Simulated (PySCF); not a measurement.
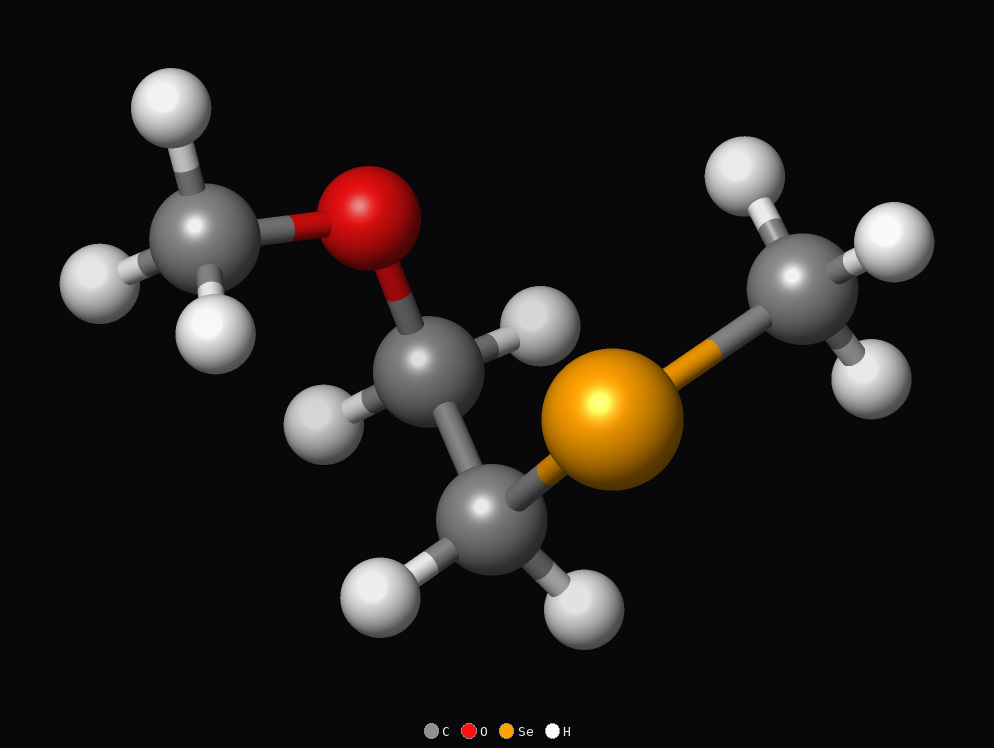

Computed geometry: GFN2-xTB optimisation. No frequency run is at hand to confirm it as a minimum. Method: CAM-B3LYP/def2-SVPD, gas phase (PySCF 2.14.0). Excitations: vertical, linear response.

Estimate the HOMO–LUMO gap.

8.11 eV.

What is the lowest vertical singlet excitation?

4.61 eV.

What is the brightest of the 8 lowest singlets?

7.21 eV.

Give the dipole moment at this level.

1.65 D.

The geometry is semi-empirical. Around Se such bond lengths and angles can be off by a tenth of an ångström or more and by several degrees, and values that hang on the shape move with them.

The TDDFT CAM-B3LYP/def2-SVPD run behind this (16 atoms in its input) took 74 s (wall time) on one thread (processor not recorded).
